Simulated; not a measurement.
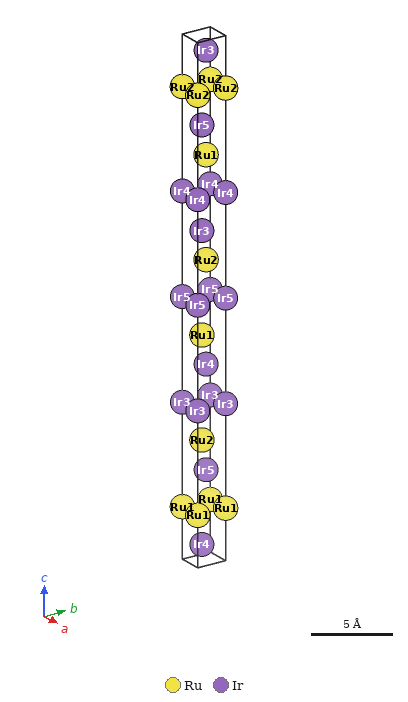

The input geometry of run 1 (spheres-only view of the cell 3 times as large as that of the calculation, set on its symmetry axes, seen slightly off an axis; atoms are numbered from 1 in the order of the input).

## Ir3Ru2: one change and its effect

System: Ir3Ru2 (5 atoms in the cell).
Method of run 1: DFT PBEsol, scalar-relativistic, plane waves, PAW, no spin polarisation.

The structure was made by a generator, so it may or may not be a known phase. Text and figures count atoms from 1; the logs count them from 0 in places.

**Input file, run 1**
```yaml
crystal:
  lattice:
    - [1.3588188789, 0.7845144288, 11.1099150012]
    - [-1.3588188789, 0.7845144288, 11.1099150012]
    - [0.0, -1.5690289077, 11.1099149976]
  atoms:
    - { symbol: Ru, position: [0.099945, 0.099945, 0.099945] }
    - { symbol: Ru, position: [0.900055, 0.900055, 0.900055] }
    - { symbol: Ir, position: [0.298855, 0.298855, 0.298855] }
    - { symbol: Ir, position: [0.701145, 0.701145, 0.701145] }
    - { symbol: Ir, position: [0.5, 0.5, 0.5] }
basis:
  ecutwfc: 420
kpoints:
  mp_grid: { grid: [18, 18, 18] }
  band_path:
    path:
      - [[0.0, 0.0, 0.0], [0.5, 0.5, 0.5], [0.83000912, 0.16999088, 0.5]]
      - [[0.5, -0.16999088, 0.16999088], [0.5, 0.0, 0.0], [0.0, 0.0, 0.0], [0.33499544, -0.33499544, 0.0]]
      - [[0.66500456, 0.0, 0.33499544], [0.5, 0.0, 0.5], [0.0, 0.0, 0.0]]
    npoints: 14
hamiltonian:
  xc: pbesol
scf:
  occupations: { method: gaussian, width: 0.1 }
  n_extra_bands: 12
output:
  forces: true
  stress: true
  eigenvalues: true
  populations: true
  dos: { projected: true, de: 0.02, nscf_kmesh: { grid: [22, 22, 22] } }
  bader: true
  write_density: true
  write_potential: true
  elf: true
  volumetric_format: npy
```

Launched with:
```bash
dft run input.yaml --threads 1 --pin off --max-ram 3072MiB --backend cpu --events-out ev --progress --plain --runs-dir out
```

Hardware: 1 thread of Arm Neoverse V1, 24 GiB of memory available, shared host.

**Output, shortened to warnings, some set-up lines, iterations and results (run 1)**
```
Basis set: ecut = 420 eV, 1411 PW (Γ), FFT grids on a1−a2, a2, −a2+a3, exchange–correlation on 40×150×40 points (8 copies of the dense FFT grid, shifted against one another)
Symmetry: 12 space group operations
k-points: 580 of 5832
Initial density: superposition of atomic densities (neutral atoms: chi_scale 0, normalization atom), corrected by the library's trained network
[...]
SCF iter   1: F=—  HF=-47030.130611 eV  |F-HF|=—  |Δ(HF+E_count)|=         —  Δρ=9.32e-3  dr2=7.54e-2  ethr=1.77e-3  ⟨swp⟩=5.9  Hψ=107478  notcnv=0  defer=528
SCF iter   2: F=—  HF=-47030.126887 eV  |F-HF|=—  |Δ(HF+E_count)|=   3.72e-3  Δρ=4.46e-3  dr2=1.80e-2  ethr=9.09e-5  ⟨swp⟩=1.0  Hψ=36549  notcnv=0  defer=653
SCF iter   3: F=—  HF=-47030.125158 eV  |F-HF|=—  |Δ(HF+E_count)|=   1.73e-3  Δρ=5.65e-4  dr2=5.76e-4  ethr=2.17e-5  ⟨swp⟩=2.3  Hψ=41674  notcnv=0  defer=653
SCF iter   4: F=—  HF=-47030.125137 eV  |F-HF|=—  |Δ(HF+E_count)|=   2.05e-5  Δρ=1.09e-4  dr2=6.05e-5  ethr=6.94e-7  ⟨swp⟩=1.6  Hψ=32120  notcnv=0  defer=653
SCF iter   5: F=—  HF=-47030.125124 eV  |F-HF|=—  |Δ(HF+E_count)|=   1.37e-5  Δρ=5.32e-5  dr2=9.00e-6  ethr=7.29e-8  ⟨swp⟩=1.3  Hψ=28654  notcnv=0  defer=653
SCF iter   6: F=—  HF=-47030.125123 eV  |F-HF|=—  |Δ(HF+E_count)|=   5.76e-7  Δρ=1.24e-5  dr2=3.67e-7  ethr=1.08e-8  ⟨swp⟩=1.4  Hψ=30514  notcnv=0  defer=653
SCF iter   7: F=-47030.125123 eV  HF=-47030.125123 eV  |F-HF|=4.92e-8  |Δ(HF+E_count)|=   6.29e-9  Δρ=3.91e-6  dr2=5.22e-8  ethr=1.20e-10  ⟨swp⟩=12.3  Hψ=190233  notcnv=0
SCF 1 converged in 7 iterations: F = -47030.125123 eV  dr2 = 5.22e-8
NSCF: frozen V_eff on 101 k-points
NSCF: frozen V_eff on 1024 k-points
SCF converged after 7 iterations
Free energy (F): -47030.125123 eV
Harris-Foulkes:  -47030.125123 eV  (|F-HF|=4.92e-8)
Internal energy: -47030.101377 eV  (E = F + TS)
E sigma→0 (E₀):  -47030.113250 eV
Entropy (-TS):   -0.023746 eV (-4.749 meV/atom)
Fermi energy:    24.046577 eV
--- Per-component energies (eV) ---
  E_band       = -414.627377
  E_kinetic    = 2891.534260
  E_local      = -5833.149189  (includes V_loc(G=0)·N_el)
  E_nonlocal   = 916.888468
  E_hartree    = 2065.851093
  E_xc         = -1176.681322
  E_vxc        = -1374.123639  (∫ρ·V_xc dr)
  E_paw        = -34064.419265  (= ΣΔE_a)
  E_vpaw       = -1147.476244  (= ΣTr[D̂ρ^β])
  E_aug_tail   = -0.000232  (compensation charges beyond the density's cutoff)
  E_ewald      = -11831.427637
  E_core_change = 1.302446  (= ΣΔE_core)
  E_smearing   = -0.023746  (= −TS)
  E_closure    = 0.000000  (closes the sum)
  Σ components = -47030.125123   (vs F -47030.125123, Δ=0.00e0)
--- Forces (eV/Å), atoms counted from 1 ---
  atom   1  Ru     0.00000000     0.00000000    -0.02417805
  atom   2  Ru    -0.00000000    -0.00000000     0.02417805
  atom   3  Ir     0.00000000     0.00000000    -0.03321403
  atom   4  Ir    -0.00000000    -0.00000000     0.03321403
  atom   5  Ir    -0.00000000     0.00000000     0.00000000
  max |Σ_I F_I| component: 6.73e-29 eV/Å
--- Stress (GPa, compression-positive) ---
      -10.978014       0.000000      -0.000000
        0.000000     -10.978014      -0.000000
       -0.000000      -0.000000     -10.948541
  P = ⅓ Tr σ = -10.9682 GPa (-109.682 kbar)
--- Löwdin populations: 5 sites ---
  site symbol       q [e]
     0     Ru     15.9883
     1     Ru     15.9883
     2     Ir     16.7589
     3     Ir     16.7589
     4     Ir     16.7126
  spilling = 0.009553 (of n_electrons = 83.000000)
--- Bader charges: 5 sites ---
  site symbol  charge [e]  shift [e]
     0     Ru      0.1985     0.0002
     1     Ru      0.1985     0.0002
     2     Ir     -0.1030     0.0002
     3     Ir     -0.1030     0.0002
     4     Ir     -0.1910     0.0001
  estimated error of the sums over rays = 2.8e-4 e
```

Run 2 used a changed input.

**The two runs side by side**

| quantity | run 1 | run 2 |
| --- | --- | --- |
| outcome | converged | converged |
| free energy per atom (eV) | −9406.0250 | −9512.6800 |
| energy per atom, smearing taken to zero (eV) | −9406.0227 | −9512.6776 |
| gap on the mesh (eV) | 0.00 | 0.00 |
| pressure (GPa) | −10.97 | 0.01 |
| largest force (eV/Å) | 0.033 | 0.004 |
| SCF iterations | 7 | 7 |
| irreducible k-points | 580 | 580 |
| plane waves at Γ | 1411 | 1411 |
| wall time (shared host) | 7.1 min | 7.1 min |

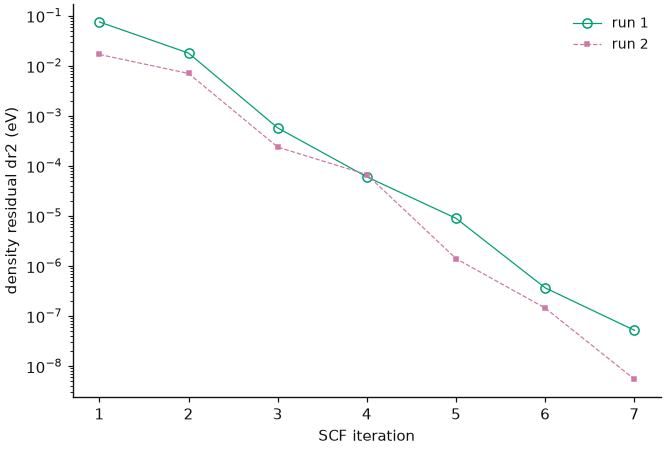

Convergence of the two runs: density residual dr2 against the SCF iteration. Run 1 takes 7 iterations in all, and run 2 takes 7.

What was changed in the input?

The change (lines with − go, lines with + come):
```diff
-  xc: pbesol
+  xc: pbe
```

The total energies belong to different methods, so their difference says nothing on which is more stable or more accurate. The pressure goes from −10.97 to 0.01 GPa. The largest force goes from 0.033 to 0.004 eV/Å. The functional changes from PBEsol to PBE. Along LDA, PBEsol, PBE and RPBE the binding weakens and the preferred volume grows, so the same cell is under more pressure with the later ones. The number of SCF iterations is the same.

**Output, shortened to warnings, some set-up lines, iterations and results (run 2)**
```
Basis set: ecut = 420 eV, 1411 PW (Γ), FFT grids on a1−a2, a2, −a2+a3, exchange–correlation on 40×150×40 points (8 copies of the dense FFT grid, shifted against one another)
Symmetry: 12 space group operations
k-points: 580 of 5832
Initial density: superposition of atomic densities (neutral atoms: chi_scale 0, normalization atom), corrected by the library's trained network
[...]
SCF iter   1: F=—  HF=-47563.392822 eV  |F-HF|=—  |Δ(HF+E_count)|=         —  Δρ=4.46e-3  dr2=1.69e-2  ethr=1.77e-3  ⟨swp⟩=5.9  Hψ=107023  notcnv=0  defer=534
SCF iter   2: F=—  HF=-47563.398593 eV  |F-HF|=—  |Δ(HF+E_count)|=   5.77e-3  Δρ=2.53e-3  dr2=7.06e-3  ethr=2.04e-5  ⟨swp⟩=2.1  Hψ=56418  notcnv=0  defer=647
SCF iter   3: F=—  HF=-47563.399885 eV  |F-HF|=—  |Δ(HF+E_count)|=   1.29e-3  Δρ=2.73e-4  dr2=2.38e-4  ethr=8.51e-6  ⟨swp⟩=1.0  Hψ=28292  notcnv=0  defer=647
SCF iter   4: F=—  HF=-47563.399867 eV  |F-HF|=—  |Δ(HF+E_count)|=   1.75e-5  Δρ=1.17e-4  dr2=6.73e-5  ethr=2.87e-7  ⟨swp⟩=2.0  Hψ=31161  notcnv=0  defer=647
SCF iter   5: F=—  HF=-47563.399873 eV  |F-HF|=—  |Δ(HF+E_count)|=   5.44e-6  Δρ=3.52e-5  dr2=1.41e-6  ethr=8.11e-8  ⟨swp⟩=1.1  Hψ=28351  notcnv=0  defer=647
SCF iter   6: F=—  HF=-47563.399873 eV  |F-HF|=—  |Δ(HF+E_count)|=   1.36e-8  Δρ=1.06e-5  dr2=1.45e-7  ethr=1.70e-9  ⟨swp⟩=2.0  Hψ=39934  notcnv=0  defer=647
SCF iter   7: F=-47563.399873 eV  HF=-47563.399873 eV  |F-HF|=3.83e-9  |Δ(HF+E_count)|=   6.56e-9  Δρ=2.02e-6  dr2=5.50e-9  ethr=1.20e-10  ⟨swp⟩=12.0  Hψ=186727  notcnv=0
SCF 1 converged in 7 iterations: F = -47563.399873 eV  dr2 = 5.50e-9
NSCF: frozen V_eff on 101 k-points
NSCF: frozen V_eff on 1024 k-points
SCF converged after 7 iterations
Free energy (F): -47563.399873 eV
Harris-Foulkes:  -47563.399873 eV  (|F-HF|=3.83e-9)
Internal energy: -47563.376034 eV  (E = F + TS)
E sigma→0 (E₀):  -47563.387953 eV
Entropy (-TS):   -0.023839 eV (-4.768 meV/atom)
Fermi energy:    24.208572 eV
--- Per-component energies (eV) ---
  E_band       = -401.291183
  E_kinetic    = 2893.776643
  E_local      = -5825.367055  (includes V_loc(G=0)·N_el)
  E_nonlocal   = 904.035050
  E_hartree    = 2071.288032
  E_xc         = -1184.340945
  E_vxc        = -1377.883649  (∫ρ·V_xc dr)
  E_paw        = -34591.339926  (= ΣΔE_a)
  E_vpaw       = -1138.427229  (= ΣTr[D̂ρ^β])
  E_aug_tail   = -0.000195  (compensation charges beyond the density's cutoff)
  E_ewald      = -11831.427637
  E_smearing   = -0.023839  (= −TS)
  E_closure    = 0.000000  (closes the sum)
  Σ components = -47563.399873   (vs F -47563.399873, Δ=0.00e0)
--- Forces (eV/Å), atoms counted from 1 ---
  atom   1  Ru     0.00000000     0.00000000    -0.00202935
  atom   2  Ru    -0.00000000    -0.00000000     0.00202935
  atom   3  Ir     0.00000000     0.00000000    -0.00377925
  atom   4  Ir    -0.00000000    -0.00000000     0.00377925
  atom   5  Ir    -0.00000000     0.00000000     0.00000000
  max |Σ_I F_I| component: 4.34e-19 eV/Å
--- Stress (GPa, compression-positive) ---
        0.016769       0.000000      -0.000000
        0.000000       0.016769       0.000000
       -0.000000       0.000000      -0.007057
  P = ⅓ Tr σ = 0.0088 GPa (0.088 kbar)
--- Löwdin populations: 5 sites ---
  site symbol       q [e]
     0     Ru     15.9920
     1     Ru     15.9920
     2     Ir     16.7617
     3     Ir     16.7617
     4     Ir     16.7155
  spilling = 0.009360 (of n_electrons = 83.000000)
--- Bader charges: 5 sites ---
  site symbol  charge [e]  shift [e]
     0     Ru      0.2032     0.0003
     1     Ru      0.2032     0.0003
     2     Ir     -0.1054     0.0002
     3     Ir     -0.1054     0.0002
     4     Ir     -0.1956     0.0001
  estimated error of the sums over rays = 3.1e-4 e
```

For both runs: Spin–orbit coupling is left out, which matters for Ir. For run 1: The cell is under a tension of 11.0 GPa at this level, so it is not at its equilibrium volume.
